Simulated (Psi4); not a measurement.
## Interaction calculation, with input and output: BH5O (part 1 of 2)

The run: interaction calculation of BH5O. Method and program: MP2/aug-cc-pVTZ, RHF (Psi4 1.11).

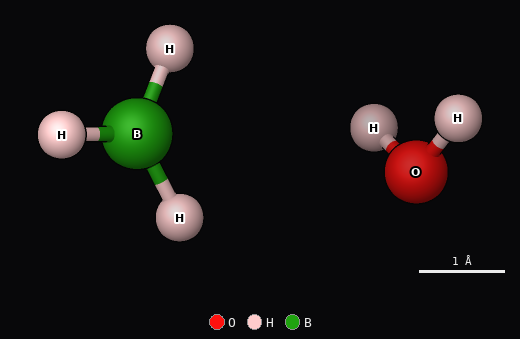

*The input geometry (ball-and-stick view, seen at a tilt).*

Bond lengths as drawn: B–H 1.16 Å and H–O 0.96 Å.

Results in brief:

- outcome: converged
- basis functions: 207
- hardware: 1 thread of INTEL XEON PLATINUM @ 2.10GHz (Emerald Rapids), 24 GiB of memory available, shared host
- wall time: 9 s
- peak memory: 0.43 GiB

The input (input.dat):
```
memory 1.6 GB

molecule {
  0 1
  O     -0.302700     0.200200    -0.140600
  H      0.466500     0.548400     0.315300
  H     -0.163800    -0.748600    -0.174700
  --
  0 1
  B     -1.070210     0.768400     3.286240
  H     -1.668880     0.721830     4.283770
  H     -1.522860     1.310810     2.360510
  H     -0.021050     0.267690     3.212710
  symmetry c1
  no_reorient
  no_com
}

set globals {
  freeze_core true
}

result, w = energy("mp2/aug-cc-pVTZ", bsse_type='cp', return_wfn=True)
print_variables()
```

Run as:
```bash
psi4 input.dat output.dat -n 1
```

Log:
```
Psi4 1.11 release

  //>>>>>>>>>>>>>>>>>>>>>>>>>>>>>>>>>>>//
  //   ManyBody Setup: N-Body Levels 2 //
  //<<<<<<<<<<<<<<<<<<<<<<<<<<<<<<<<<<<//

    Model chemistry "(auto)" (§A):          3
        Number of 1-body computations:      2 (nocp: 0, cp: 2, vmfc_compute: 0)
        Number of 2-body computations:      1 (nocp: 0, cp: 1, vmfc_compute: 0)

    -----------------------------------------------------------------------
                               Psi4 1.11 release

    h
    h
    h

    -----------------------------------------------------------------------

    Memory:     1.5 GiB
    Threads:    1
                ecpint, einsums, f̶o̶r̶t̶e̶, gauxc, gcp, g̶d̶m̶a̶, geometric, g̶p̶u̶_̶d̶f̶c̶c̶,
                i̶n̶t̶e̶g̶r̶a̶t̶o̶r̶x̶x̶, i̶p̶i̶, libefp, m̶d̶i̶, m̶p̶2̶d̶, m̶r̶c̶c̶, ooo,
                o̶p̶e̶n̶f̶e̶r̶m̶i̶o̶n̶p̶s̶i̶4̶, pcmsolver, p̶s̶i̶4̶f̶o̶c̶k̶c̶i̶, p̶s̶i̶x̶a̶s̶,
                p̶y̶e̶i̶n̶s̶u̶m̶s̶, r̶e̶s̶p̶, s̶i̶m̶i̶n̶t̶, s̶n̶s̶m̶p̶2̶,
                v̶2̶r̶d̶m̶_̶c̶a̶s̶s̶c̶f̶

    SCF Algorithm Type (re)set to DF.

   => Loading Basis Set <=

    Name: AUG-CC-PVTZ
    Role: ORBITAL
    Keyword: BASIS

         ---------------------------------------------------------
                                   SCF
                              RHF Reference
                        1 Threads,   1525 MiB Core
         ---------------------------------------------------------

  ==> Geometry <==

    Molecular point group: c1
    Full point group: C1

    Geometry (in Bohr), charge = 0, multiplicity = 1:

       Center              X                  Y                   Z               Mass
    ------------   -----------------  -----------------  -----------------  -----------------
      Gh(O)          -0.572020098176     0.378323170317    -0.265695493239    15.994914619570
      Gh(H)           0.881557237526     1.036325807201     0.595830647357     1.007825032230
      Gh(H)          -0.309537139350    -1.414648977518    -0.330135154117     1.007825032230
         B           -2.022403796726     1.452065554802     6.210093582525    11.009305360000
         H           -3.153726136254     1.364061009139     8.095152084453     1.007825032230
         H           -2.877788327415     2.477071902511     4.460717416405     1.007825032230
         H           -0.039778734941     0.505860786524     6.071142020520     1.007825032230

  Running in c1 symmetry.

  Rotational constants: A =      2.91110  B =      0.09412  C =      0.09241 [cm^-1]
  Rotational constants: A =  87272.43820  B =   2821.65091  C =   2770.47272 [MHz]
  Nuclear repulsion =    7.603088665184357

  Charge       = 0
  Multiplicity = 1
  Electrons    = 8
  Nalpha       = 4
  Nbeta        = 4

  ==> Algorithm <==

  SCF Algorithm Type is DF.
  DIIS enabled.
  MOM disabled.
  Fractional occupation disabled.
  Guess Type is SAD.
  Energy threshold   = 1.00e-08
  Density threshold  = 1.00e-08
  Integral threshold = 1.00e-12

  ==> Primary Basis <==

  Basis Set: AUG-CC-PVTZ
    Blend: AUG-CC-PVTZ
    Number of shells: 73
    Number of basis functions: 207
    Number of Cartesian functions: 235
    Spherical Harmonics?: true
    Max angular momentum: 3

   => Loading Basis Set <=

    Name: (AUG-CC-PVTZ AUX)
    Role: JKFIT
    Keyword: DF_BASIS_SCF

  ==> Integral Setup <==

  DFHelper Memory: AOs need 0.147 GiB; user supplied 1.118 GiB.
  SCF_SUBTYPE=INCORE selected. In-core MEM_DF algorithm will be used.
  Using in-core AOs.

  ==> MemDFJK: Density-Fitted J/K Matrices <==

    J tasked:                   Yes
    K tasked:                   Yes
    wK tasked:                   No
    Memory [MiB]:              1144
    Algorithm:                 Core
    Schwarz Cutoff:           1E-12
    Mask sparsity (%):       2.0537
    Fitting Condition:        1E-10

   => Auxiliary Basis Set <=

  Basis Set: (AUG-CC-PVTZ AUX)
    Blend: AUG-CC-PVTZ-JKFIT
    Number of shells: 130
    Number of basis functions: 438
    Number of Cartesian functions: 537
    Spherical Harmonics?: true
    Max angular momentum: 4

  Minimum eigenvalue in the overlap matrix is 1.1257724644E-04.
  Reciprocal condition number of the overlap matrix is 1.1467359860E-05.
    Using symmetric orthogonalization.

  ==> Pre-Iterations <==

  SCF Guess: Superposition of Atomic Densities via on-the-fly atomic UHF (no occupation information).

   -------------------------
    Irrep   Nso     Nmo
   -------------------------
     A        207     207
   -------------------------
    Total     207     207
   -------------------------

  ==> Iterations <==

                           Total Energy        Delta E     RMS |[F,P]|

   @DF-RHF iter SAD:   -25.66035584737696   -2.56604e+01   0.00000e+00
   @DF-RHF iter   1:   -26.38984299997678   -7.29487e-01   5.05112e-04 ADIIS/DIIS
   @DF-RHF iter   2:   -26.39882762401184   -8.98462e-03   1.13166e-04 ADIIS/DIIS
   @DF-RHF iter   3:   -26.39948962390374   -6.62000e-04   2.96525e-05 DIIS
   @DF-RHF iter   4:   -26.39954589957515   -5.62757e-05   4.03704e-06 DIIS
   @DF-RHF iter   5:   -26.39954694671638   -1.04714e-06   3.56261e-07 DIIS
   @DF-RHF iter   6:   -26.39954695495356   -8.23719e-09   2.63154e-08 DIIS
   @DF-RHF iter   7:   -26.39954695499500   -4.14353e-11   2.63605e-09 DIIS
  Energy and wave function converged.

  ==> Post-Iterations <==

    Orbital Energies [Eh]
    ---------------------

    Doubly Occupied:

       1A     -7.602259     2A     -0.710380     3A     -0.502903
       4A     -0.502850

    Virtual:

       5A      0.028341     6A      0.030383     7A      0.041656
       8A      0.044114     9A      0.060748    10A      0.067460
      11A      0.082542    12A      0.090599    13A      0.098158
      14A      0.123390    15A      0.140241    16A      0.144195
      17A      0.163827    18A      0.172578    19A      0.175856
      20A      0.183907    21A      0.189476    22A      0.208217
      23A      0.234274    24A      0.246507    25A      0.270152
      26A      0.274202    27A      0.289754    28A      0.318149
      29A      0.321966    30A      0.331954    31A      0.342941
      32A      0.347113    33A      0.353632    34A      0.356573
      35A      0.361475    36A      0.380231    37A      0.391226
      38A      0.395918    39A      0.402924    40A      0.410481
      41A      0.413627    42A      0.447505    43A      0.472692
      44A      0.502199    45A      0.579296    46A      0.603252
      47A      0.610855    48A      0.631878    49A      0.655635
      50A      0.677137    51A      0.689653    52A      0.709243
      53A      0.732348    54A      0.750160    55A      0.759660
      56A      0.765969    57A      0.783835    58A      0.793333
      59A      0.799667    60A      0.808454    61A      0.817209
      62A      0.835209    63A      0.843046    64A      0.850226
      65A      0.863136    66A      0.876256    67A      0.911902
      68A      0.959475    69A      0.975708    70A      0.980425
      71A      0.982460    72A      1.027755    73A      1.034643
      74A      1.060108    75A      1.067558    76A      1.092148
      77A      1.094417    78A      1.113024    79A      1.117797
      80A      1.140967    81A      1.158659    82A      1.167235
      83A      1.191863    84A      1.201196    85A      1.211950
      86A      1.225918    87A      1.239019    88A      1.250682
      89A      1.289870    90A      1.322412    91A      1.333088
      92A      1.382311    93A      1.397340    94A      1.410574
      95A      1.442593    96A      1.481577    97A      1.488125
      98A      1.512140    99A      1.566217   100A      1.600009
     101A      1.619457   102A      1.663993   103A      1.670212
     104A      1.684253   105A      1.741948   106A      1.814401
     107A      1.820476   108A      1.837036   109A      1.865385
     110A      1.939789   111A      2.003429   112A      2.029898
     113A      2.070378   114A      2.172115   115A      2.213617
     116A      2.215084   117A      2.265694   118A      2.279444
     119A      2.311390   120A      2.425172   121A      2.454976
     122A      2.510256   123A      2.521847   124A      2.553617
     125A      2.580090   126A      2.589962   127A      2.604545
     128A      2.636165   129A      2.671057   130A      2.686040
     131A      2.717698   132A      2.738316   133A      2.857853
     134A      2.889781   135A      3.035730   136A      3.064683
     137A      3.082709   138A      3.178844   139A      3.186441
     140A      3.243562   141A      3.320702   142A      3.343682
     143A      3.533868   144A      3.628887   145A      3.649774
     146A      3.693058   147A      3.748186   148A      3.975663
     149A      4.159983   150A      4.178014   151A      4.311954
     152A      4.327479   153A      4.384434   154A      4.409109
     155A      4.439487   156A      4.506280   157A      4.587279
     158A      4.637631   159A      4.655688   160A      4.657704
     161A      4.662225   162A      4.686339   163A      4.691025
     164A      4.696729   165A      4.710767   166A      4.736608
     167A      4.877275   168A      4.882801   169A      4.897306
     170A      4.928386   171A      4.964790   172A      4.982158
     173A      5.033108   174A      5.137660   175A      5.207570
     176A      5.291953   177A      5.297863   178A      5.456419
     179A      5.470527   180A      5.540133   181A      5.623705
     182A      5.668307   183A      5.704126   184A      5.852074
     185A      6.102769   186A      6.161227   187A      6.405495
     188A      6.641867   189A      7.074884   190A      7.687810
     191A      7.836527   192A      8.078647   193A      8.193857
     194A      8.305769   195A      8.751953   196A      8.831368
     197A      9.733156   198A      9.885311   199A     10.016998
     200A     10.218315   201A     11.237285   202A     11.669170
     203A     12.143472   204A     13.517810   205A     13.801015
     206A     13.843773   207A     64.907130

    Final Occupation by Irrep:
              A
    DOCC [     4 ]
    NA   [     4 ]
    NB   [     4 ]

  @DF-RHF Final Energy:   -26.39954695499500

   => Energetics <=

    Nuclear Repulsion Energy =              7.6030886651843570
    One-Electron Energy =                 -49.3684845757114914
    Two-Electron Energy =                  15.3658489555321331
    Total Energy =                        -26.3995469549949995

Computation Completed

Properties will be evaluated at   0.000000,   0.000000,   0.000000 [a0]

Properties computed using the SCF density matrix

 Multipole Moments:

 ------------------------------------------------------------------------------------
     Multipole            Electronic (a.u.)      Nuclear  (a.u.)        Total (a.u.)
 ------------------------------------------------------------------------------------

 L = 1.  Multiply by 2.5417464519 to convert [e a0] to [Debye]
 Dipole X            :         16.1838849          -16.1833122            0.0005727
 Dipole Y            :        -11.6056932           11.6073215            0.0016282
 Dipole Z            :        -49.6768397           49.6774794            0.0006397
 Magnitude           :                                                    0.0018407

 ------------------------------------------------------------------------------------

	total time  =          2 seconds =       0.03 minutes

  //>>>>>>>>>>>>>>>>>>>>>>>>>>>>>>>>>>>//
  //               DFMP2               //
  //<<<<<<<<<<<<<<<<<<<<<<<<<<<<<<<<<<<//

   => Loading Basis Set <=

    Name: (AUG-CC-PVTZ AUX)
    Role: RIFIT
    Keyword: DF_BASIS_MP2

	 --------------------------------------------------------
	                          DF-MP2
	      2nd-Order Density-Fitted Moller-Plesset Theory
	              RMP2 Wavefunction,   1 Threads

	 --------------------------------------------------------

   => Auxiliary Basis Set <=

  Basis Set: (AUG-CC-PVTZ AUX)
    Blend: AUG-CC-PVTZ-RI
    Number of shells: 126
    Number of basis functions: 442
    Number of Cartesian functions: 547
    Spherical Harmonics?: true
    Max angular momentum: 4

	 --------------------------------------------------------
	                 NBF =   207, NAUX =   442
	 --------------------------------------------------------
	   CLASS    FOCC     OCC    AOCC    AVIR     VIR    FVIR
	   PAIRS       1       4       3     203     203       0
	 --------------------------------------------------------

	-----------------------------------------------------------
	 ==================> DF-MP2 Energies <====================
	-----------------------------------------------------------
	 Reference Energy          =     -26.3995469549949995 [Eh]
	 Singles Energy            =      -0.0000000000000000 [Eh]
	 Same-Spin Energy          =      -0.0115676000311698 [Eh]
	 Opposite-Spin Energy      =      -0.1032048772148289 [Eh]
	 Correlation Energy        =      -0.1147724772459987 [Eh]
	 Total Energy              =     -26.5143194322409990 [Eh]
	-----------------------------------------------------------
	 ================> DF-SCS-MP2 Energies <==================
	-----------------------------------------------------------
	 SCS Same-Spin Scale       =       0.3333333333333333 [-]
	 SCS Opposite-Spin Scale   =       1.2000000000000000 [-]
	 SCS Same-Spin Energy      =      -0.0038558666770566 [Eh]
	 SCS Opposite-Spin Energy  =      -0.1238458526577946 [Eh]
	 SCS Correlation Energy    =      -0.1277017193348512 [Eh]
	 SCS Total Energy          =     -26.5272486743298508 [Eh]
	-----------------------------------------------------------

	total time  =          1 seconds =       0.02 minutes

    Psi4 run time: 0:00:02.23

    -----------------------------------------------------------------------
                               Psi4 1.11 release

    h
    h
    h

    -----------------------------------------------------------------------

    Memory:     1.5 GiB
    Threads:    1
                ecpint, einsums, f̶o̶r̶t̶e̶, gauxc, gcp, g̶d̶m̶a̶, geometric, g̶p̶u̶_̶d̶f̶c̶c̶,
                i̶n̶t̶e̶g̶r̶a̶t̶o̶r̶x̶x̶, i̶p̶i̶, libefp, m̶d̶i̶, m̶p̶2̶d̶, m̶r̶c̶c̶, ooo,
                o̶p̶e̶n̶f̶e̶r̶m̶i̶o̶n̶p̶s̶i̶4̶, pcmsolver, p̶s̶i̶4̶f̶o̶c̶k̶c̶i̶, p̶s̶i̶x̶a̶s̶,
                p̶y̶e̶i̶n̶s̶u̶m̶s̶, r̶e̶s̶p̶, s̶i̶m̶i̶n̶t̶, s̶n̶s̶m̶p̶2̶,
                v̶2̶r̶d̶m̶_̶c̶a̶s̶s̶c̶f̶
```
